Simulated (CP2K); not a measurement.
# A workflow on C4H5Cl (4-chloro-1,2-butadiene)

We compute a geometry optimisation (singlet C4H5Cl, GFN2-xTB), then energy and gradient (triplet C4H5Cl, GFN2-xTB), then a geometry optimisation (triplet C4H5Cl, GFN2-xTB), then energy and forces (singlet C4H5Cl, GFN2-xTB) of C4H5Cl. 

Program for the calculation: CP2K 2026.2.

4 further runs of the same task are left out: 4 set aside as unsound or not needed.

## (1) Starting point

The species is C4H5Cl (10 atoms), meant as a singlet with charge 0. As SMILES, `C=C=CCCl`. Geometry: relaxed at GFN2-xTB. This is one conformer, not always the lowest. The run starts from this shape.

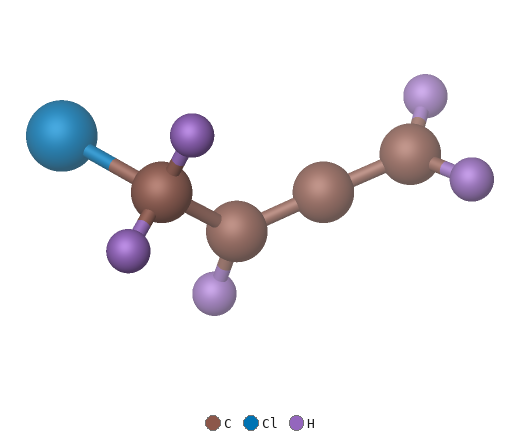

Viewed from a chosen angle; carbon brown, chlorine blue, hydrogen purple.

## (2) A structure relaxation at GFN2-xTB (run 1)

Input file molecule.pdb:

```
HETATM    1 C    MOL A   1       0.164   1.034   1.838  1.00  0.00           C
HETATM    2 C    MOL A   1      -0.195   0.275   0.855  1.00  0.00           C
HETATM    3 C    MOL A   1      -0.569  -0.459  -0.150  1.00  0.00           C
HETATM    4 C    MOL A   1       0.107  -0.437  -1.478  1.00  0.00           C
HETATM    5 Cl   MOL A   1       1.019  -1.972  -1.732  1.00  0.00          CL
HETATM    6 H    MOL A   1       0.903   0.722   2.558  1.00  0.00           H
HETATM    7 H    MOL A   1      -0.269   2.010   1.988  1.00  0.00           H
HETATM    8 H    MOL A   1      -1.381  -1.165  -0.038  1.00  0.00           H
HETATM    9 H    MOL A   1      -0.614  -0.380  -2.294  1.00  0.00           H
HETATM   10 H    MOL A   1       0.833   0.371  -1.549  1.00  0.00           H
END
```

Input file qs.inp:

```
&force_eval
    method QUICKSTEP
    &dft
        charge 0
        multiplicity 1
        ! Quickstep
        &qs
            method XTB
            eps_default 1.0E-10
            &xtb
                gfn_type TBLITE
                &tblite
                    method GFN2
                &end tblite
                check_atomic_charges F
            &end xtb
        &end qs
        &poisson
            periodic NONE
            poisson_solver ANALYTIC
        &end poisson
        &scf
            scf_guess ATOMIC
            eps_scf 1.0E-07
            max_scf 150
            added_mos 8
            &diagonalization
                algorithm STANDARD
            &end diagonalization
            &mixing
                method DIRECT_P_MIXING
                alpha 0.4
            &end mixing
            &smear ON
                method FERMI_DIRAC
                electronic_temperature [K] 300
            &end smear
        &end scf
        &print
            &moments
                periodic F
                reference COM
                max_moment 1
            &end moments
            &mulliken OFF
            &end mulliken
            &hirshfeld OFF
            &end hirshfeld
        &end print
    &end dft
    &subsys
        ! vacuum box
        &cell
            abc [angstrom] 10.4 12 12.9
            periodic NONE
        &end cell
        &topology
            coord_file_name molecule.pdb
            coord_file_format PDB
            conn_file_format OFF
            &center_coordinates
            &end center_coordinates
        &end topology
    &end subsys
&end force_eval
! ionic moves
&motion
    &geo_opt
        optimizer BFGS
        max_iter 100
        max_force 4.5E-04
        rms_force 3.0E-04
    &end geo_opt
    ! extra output
    &print
        &trajectory
            &each
                geo_opt 1
            &end each
        &end trajectory
        &forces ON
            &each
                geo_opt 1
            &end each
        &end forces
        &restart OFF
        &end restart
        &restart_history OFF
        &end restart_history
    &end print
&end motion
&global
    project qs
    run_type GEO_OPT
    print_level LOW
&end global
```

Command:

```bash
$ OMP_NUM_THREADS=1 cp2k.psmp qs.inp > qs.out
```

Log:

```text
CP2K| version string:                                       CP2K version 2026.2
[...]
 GLOBAL| Method name                                                        CP2K
[...]
 GLOBAL| Run type                                                        GEO_OPT
[...]
                             - Atoms:                                         10
[...]
                             - Spherical basis functions:                     30
[...]
 Number of electrons:                                                         28
[...]
  *** SCF run converged in    17 steps ***
[...]
 ENERGY| Total FORCE_EVAL ( QS ) energy [hartree]            -15.584826422811739
[...]
 OPT| Step number                                                              0
[...]
 OPT| Total energy [hartree]                                      -15.5848264228
[...]
 OPT| Step number                                                              1
[...]
 OPT| Total energy [hartree]                                      -15.5848283190
[...]
 ***                    GEOMETRY OPTIMIZATION COMPLETED                      ***
[...]
  *** SCF run converged in     1 steps ***
[...]
  Fermi energy:                                                -0.25079158386405
[...]
 TB_DIPOLE| Moment [Debye]         -1.12179151       2.06018286       0.90630887
 TB_DIPOLE| Derivative [a.u.]       0.00000000       0.00000000       0.00000000
 ENERGY| Total FORCE_EVAL ( QS ) energy [hartree]            -15.584828319048805
[...]
```

Run time: 1.3 s. Hardware: 1 thread of Intel Xeon Platinum 8259CL at 2.50GHz (Skylake/Cascade Lake), shared host; peak memory 0.19 GiB.

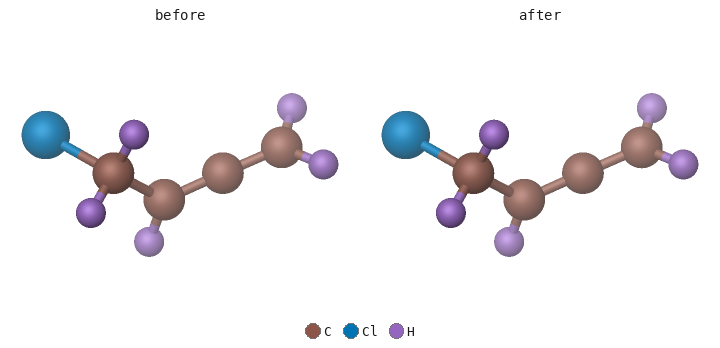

Before and after, at one scale.

After the run. Bond lengths: C1–C2 1.292 Å, C2–C3 1.300 Å, C3–C4 1.490 Å, C4–Cl5 1.804 Å, C1–H6 1.078 Å, C1–H7 1.078 Å, C3–H8 1.082 Å, C4–H9 1.090 Å, C4–H10 1.089 Å. Some angles: C1–C2–C3 178.5°, C2–C3–C4 123.4°, C3–C4–Cl5 110.0°, C2–C1–H6 121.8°, C2–C1–H7 121.7°, C2–C3–H8 120.4°, C4–C3–H8 116.2°, C3–C4–H9 111.7°, C3–C4–H10 111.8°, Cl5–C4–H9 105.9°.

## (3) The triplet: energy and gradient at GFN2-xTB (run 2)

Input file molecule.pdb:

```
HETATM    1 C    MOL A   1       5.545   7.015   8.156  1.00  0.00           C
HETATM    2 C    MOL A   1       5.186   6.257   7.173  1.00  0.00           C
HETATM    3 C    MOL A   1       4.813   5.521   6.169  1.00  0.00           C
HETATM    4 C    MOL A   1       5.488   5.544   4.840  1.00  0.00           C
HETATM    5 Cl   MOL A   1       6.400   4.009   4.586  1.00  0.00          CL
HETATM    6 H    MOL A   1       6.284   6.702   8.875  1.00  0.00           H
HETATM    7 H    MOL A   1       5.112   7.992   8.306  1.00  0.00           H
HETATM    8 H    MOL A   1       4.000   4.816   6.280  1.00  0.00           H
HETATM    9 H    MOL A   1       4.767   5.601   4.024  1.00  0.00           H
HETATM   10 H    MOL A   1       6.214   6.352   4.769  1.00  0.00           H
END
```

Input file run.inp:

```
&GLOBAL
   PROJECT_NAME run
   RUN_TYPE ENERGY_FORCE
   PRINT_LEVEL MEDIUM
&END

&FORCE_EVAL
   METHOD QUICKSTEP
   &DFT
      MULTIPLICITY 3
      UKS T
      &QS
         METHOD XTB
         EPS_DEFAULT 1.0E-10
         &XTB
            GFN_TYPE TBLITE
            &TBLITE
               METHOD GFN2
            &END
            CHECK_ATOMIC_CHARGES F
         &END
      &END
      &POISSON
         PERIODIC NONE
         POISSON_SOLVER ANALYTIC
      &END
      &SCF
         SCF_GUESS ATOMIC
         EPS_SCF 1.0E-07
         MAX_SCF 150
         ADDED_MOS 8
         &DIAGONALIZATION
            ALGORITHM STANDARD
         &END
         &MIXING
            METHOD DIRECT_P_MIXING
            ALPHA 0.4
         &END
      &END
      &PRINT
         &MOMENTS
            PERIODIC F
            REFERENCE COM
            MAX_MOMENT 1
         &END
         &MO ON
            ENERGIES T
            OCCUPATION_NUMBERS T
            NDIGITS 6
            &EACH
               QS_SCF 0
            &END
            ADD_LAST NUMERIC
         &END
         &HIRSHFELD OFF
         &END
      &END
   &END
   &SUBSYS
      &CELL
         ABC 10.4 12 12.9
         PERIODIC NONE
      &END
      &TOPOLOGY
         COORD_FILE_NAME molecule.pdb
         COORD_FILE_FORMAT PDB
         CONN_FILE_FORMAT OFF
         &CENTER_COORDINATES
         &END
      &END
   &END
   &PRINT
      &FORCES ON
      &END
   &END
&END
```

Command:

```bash
$ OMP_NUM_THREADS=1 cp2k.psmp -i run.inp -o run.out
```

Log:

```text
CP2K| version string:                                       CP2K version 2026.2
[...]
 GLOBAL| Method name                                                        CP2K
[...]
 GLOBAL| Run type                                                   ENERGY_FORCE
[...]
                             - Atoms:                                         10
[...]
                             - Spherical basis functions:                     30
[...]
 Number of electrons:                                                         15
[...]
  *** SCF run converged in    20 steps ***
[...]
  Fermi energy:                                                -0.25074576088317
[...]
 TB_DIPOLE| Moment [Debye]         -1.12108818       2.05954467       0.90590003
 TB_DIPOLE| Derivative [a.u.]       0.00000000       0.00000000       0.00000000
[...]
 ENERGY| Total FORCE_EVAL ( QS ) energy [hartree]            -15.584827369679235
 FORCES| Atomic forces [hartree/bohr]
 FORCES|   Atom     x               y               z               |f|
 FORCES|      1 -4.29328109E-04  6.80959690E-04 -8.88983957E-06   8.05051398E-04
 FORCES|      2 -1.17728460E-04 -9.08521820E-05 -1.06344145E-04   1.82820093E-04
 FORCES|      3  7.40520255E-05  1.56940036E-04 -1.87419950E-04   2.55421446E-04
 FORCES|      4 -3.63958784E-04 -2.41068362E-04 -5.53423885E-06   4.36589715E-04
 FORCES|      5  3.87970205E-05 -7.21967018E-05 -6.23109269E-05   1.02957390E-04
 FORCES|      6  2.26301864E-04 -2.29370509E-04  9.51014377E-05   3.35957806E-04
 FORCES|      7  2.06992107E-04 -3.40944017E-04  1.58493187E-05   3.99173842E-04
 FORCES|      8  8.12618419E-05 -1.09275622E-05  6.11209971E-06   8.22207780E-05
 FORCES|      9  2.29642085E-04 -1.80835150E-05  2.75966269E-04   3.59471671E-04
 FORCES|     10  5.39684095E-05  1.65543123E-04 -2.25300249E-05   1.75569692E-04
 FORCES| Sum     1.12553738E-16  3.04010289E-16  4.24668438E-17
 FORCES| Total atomic force                                       3.26946529E-16
[...]
```

Wall time 1.4 s (1 thread of Intel Xeon Platinum 8259CL at 2.50GHz (Skylake/Cascade Lake), shared host); peak memory 0.19 GiB.

## (4) The triplet: a structure relaxation at GFN2-xTB (run 3)

molecule.pdb is that of step 3.

Input file qs.inp:

```
&global
 project_name qs
 run_type GEO_OPT
 print_level LOW
&end global
&force_eval
 method QUICKSTEP
 &dft
  multiplicity 3
  uks T
  &qs
   method XTB
   eps_default 1.0E-10
   &xtb
    gfn_type TBLITE
    &tblite
     method GFN2
    &end tblite
    check_atomic_charges F
   &end xtb
  &end qs
  &poisson
   periodic NONE
   poisson_solver ANALYTIC
  &end poisson
  &scf
   scf_guess ATOMIC
   eps_scf 1.0E-07
   max_scf 150
   added_mos 8
   &diagonalization
    algorithm STANDARD
   &end diagonalization
   &mixing
    method DIRECT_P_MIXING
    alpha 0.4
   &end mixing
  &end scf
  &print
   &moments
    periodic F
    reference COM
    max_moment 1
   &end moments
   &mulliken OFF
   &end mulliken
   &hirshfeld OFF
   &end hirshfeld
  &end print
 &end dft
 &subsys
  &cell
   abc 10.4 12 12.9
   periodic NONE
  &end cell
  &topology
   coord_file_name molecule.pdb
   coord_file_format PDB
   conn_file_format OFF
   &center_coordinates
   &end center_coordinates
  &end topology
 &end subsys
&end force_eval
&motion
 &geo_opt
  optimizer BFGS
  max_iter 100
  max_force 4.5E-04
  rms_force 3.0E-04
 &end geo_opt
 &print
  &trajectory
   &each
    geo_opt 1
   &end each
  &end trajectory
  &forces ON
   &each
    geo_opt 1
   &end each
  &end forces
  &restart OFF
  &end restart
  &restart_history OFF
  &end restart_history
 &end print
&end motion
```

Command:

```bash
$ OMP_NUM_THREADS=1 cp2k.psmp -i qs.inp -o qs.out
```

Log:

```text
CP2K| version string:                                       CP2K version 2026.2
[...]
 GLOBAL| Method name                                                        CP2K
[...]
 GLOBAL| Run type                                                        GEO_OPT
[...]
                             - Atoms:                                         10
[...]
                             - Spherical basis functions:                     30
[...]
 Number of electrons:                                                         15
[...]
  *** SCF run converged in    20 steps ***
[...]
 ENERGY| Total FORCE_EVAL ( QS ) energy [hartree]            -15.584827369679235
[...]
 OPT| Step number                                                              0
[...]
 OPT| Total energy [hartree]                                      -15.5848273697
[...]
 OPT| Step number                                                              1
[...]
 OPT| Total energy [hartree]                                      -15.5848287343
[...]
 ***                    GEOMETRY OPTIMIZATION COMPLETED                      ***
[...]
  *** SCF run converged in     2 steps ***
[...]
  Fermi energy:                                                -0.24869070234333
[...]
 TB_DIPOLE| Moment [Debye]         -1.12107481       2.05940284       0.90638855
 TB_DIPOLE| Derivative [a.u.]       0.00000000       0.00000000       0.00000000
 ENERGY| Total FORCE_EVAL ( QS ) energy [hartree]            -15.584828734316627
[...]
```

Wall time 1.5 s (1 thread of Intel Xeon Platinum 8259CL at 2.50GHz (Skylake/Cascade Lake), shared host); peak memory 0.19 GiB.

## (5) Energy and forces at GFN2-xTB (run 4)

Input file molecule.pdb:

```
HETATM    1 C    MOL A   1       5.545   7.015   8.157  1.00  0.00           C
HETATM    2 C    MOL A   1       5.186   6.257   7.174  1.00  0.00           C
HETATM    3 C    MOL A   1       4.813   5.521   6.169  1.00  0.00           C
HETATM    4 C    MOL A   1       5.488   5.543   4.841  1.00  0.00           C
HETATM    5 Cl   MOL A   1       6.400   4.008   4.586  1.00  0.00          CL
HETATM    6 H    MOL A   1       6.284   6.701   8.875  1.00  0.00           H
HETATM    7 H    MOL A   1       5.112   7.992   8.307  1.00  0.00           H
HETATM    8 H    MOL A   1       4.000   4.815   6.281  1.00  0.00           H
HETATM    9 H    MOL A   1       4.767   5.600   4.025  1.00  0.00           H
HETATM   10 H    MOL A   1       6.214   6.352   4.769  1.00  0.00           H
END
```

Input file calc.inp:

```
&global
  project_name calc
  run_type ENERGY_FORCE
  print_level MEDIUM
&end global

&force_eval
  method QUICKSTEP
  &dft
    &qs
      method XTB
      eps_default 1.0E-10
      &xtb
        gfn_type TBLITE
        &tblite
          method GFN2
        &end tblite
        check_atomic_charges F
      &end xtb
    &end qs
    &poisson
      periodic NONE
      poisson_solver ANALYTIC
    &end poisson
    &scf
      scf_guess ATOMIC
      eps_scf 1.0E-07
      max_scf 150
      added_mos 8
      &diagonalization
        algorithm STANDARD
      &end diagonalization
      &mixing
        method DIRECT_P_MIXING
        alpha 0.4
      &end mixing
      &smear ON
        method FERMI_DIRAC
        electronic_temperature [K] 300
      &end smear
    &end scf
    &print
      &moments
        periodic F
        reference COM
        max_moment 1
      &end moments
      &mo ON
        energies T
        occupation_numbers T
        ndigits 6
        &each
          qs_scf 0
        &end each
        add_last NUMERIC
      &end mo
      &hirshfeld OFF
      &end hirshfeld
    &end print
  &end dft
  &subsys
    &cell
      abc 10.4 12 12.9
      periodic NONE
    &end cell
    &topology
      coord_file_name molecule.pdb
      coord_file_format PDB
      conn_file_format OFF
      &center_coordinates
      &end center_coordinates
    &end topology
  &end subsys
  &print
    &forces ON
    &end forces
  &end print
&end force_eval
```

Command:

```bash
$ OMP_NUM_THREADS=1 cp2k.psmp calc.inp > calc.out
```

Log:

```text
CP2K| version string:                                       CP2K version 2026.2
[...]
 GLOBAL| Method name                                                        CP2K
[...]
 GLOBAL| Run type                                                   ENERGY_FORCE
[...]
                             - Atoms:                                         10
[...]
                             - Spherical basis functions:                     30
[...]
 Number of electrons:                                                         28
[...]
  *** SCF run converged in    17 steps ***
[...]
  Fermi energy:                                                -0.25096867069301
[...]
 TB_DIPOLE| Moment [Debye]         -1.12034969       2.06105437       0.90917388
 TB_DIPOLE| Derivative [a.u.]       0.00000000       0.00000000       0.00000000
[...]
 ENERGY| Total FORCE_EVAL ( QS ) energy [hartree]            -15.584826505940587
 FORCES| Atomic forces [hartree/bohr]
 FORCES|   Atom     x               y               z               |f|
 FORCES|      1 -5.90843547E-04  6.53961908E-04 -2.48537552E-04   9.15714578E-04
 FORCES|      2 -3.85791443E-04 -5.85669556E-04 -9.22350173E-04   1.15869483E-03
 FORCES|      3 -7.91580909E-05  2.45786562E-04  1.02639259E-03   1.05837555E-03
 FORCES|      4  3.58741766E-06  2.19256228E-04 -4.62372783E-04   5.11736997E-04
 FORCES|      5  2.90291818E-05 -2.31305748E-05  6.80038785E-06   3.77354231E-05
 FORCES|      6  3.70853037E-04 -2.10897275E-04  3.20349799E-04   5.33510665E-04
 FORCES|      7  2.40279179E-04 -3.52655452E-04  5.73853803E-05   4.30572913E-04
 FORCES|      8  3.96093327E-04  3.09752274E-04 -6.17279172E-05   5.06603129E-04
 FORCES|      9  2.10771411E-04 -3.53378959E-05  2.34860045E-04   3.17541486E-04
 FORCES|     10 -1.94820474E-04 -2.21066218E-04  4.92002180E-05   2.98740608E-04
 FORCES| Sum    -6.46184495E-17 -6.80878964E-17 -9.34107934E-17
 FORCES| Total atomic force                                       1.32427648E-16
[...]
```

Wall time 1.4 s (1 thread of Intel Xeon Platinum 8259CL at 2.50GHz (Skylake/Cascade Lake), shared host); peak memory 0.19 GiB.

## (6) Outcome

```
                                                  quantity                                   value
                  run 1, GFN2-xTB: total energy at the end                            -15.58483 Eh
run 1, GFN2-xTB: dipole moment (from atomic charges alone)                                  2.51 D
run 4, GFN2-xTB: dipole moment (from atomic charges alone)                                  2.52 D
                              run 4, GFN2-xTB: HOMO energy                               -10.94 eV
                              run 4, GFN2-xTB: LUMO energy                                -5.93 eV
                            run 4, GFN2-xTB: HOMO–LUMO gap                                 5.01 eV
                 run 4, GFN2-xTB: largest force on an atom                              0.060 eV/Å
                                            triplet, run 2  no result (the spin typed was ignored)
                                            triplet, run 3  no result (the spin typed was ignored)
```

**Reading.** The dipole (run 1, GFN2-xTB) comes from point charges on the atoms alone, without atomic dipoles, so it is partial. The optimisation (run 1, GFN2-xTB) took 1 steps and changed the energy by -0.000 eV. The dipole (run 4, GFN2-xTB) comes from point charges on the atoms alone, without atomic dipoles, so it is partial. 2 of the 4 runs ended normally but are set aside, since settings or state are in doubt.
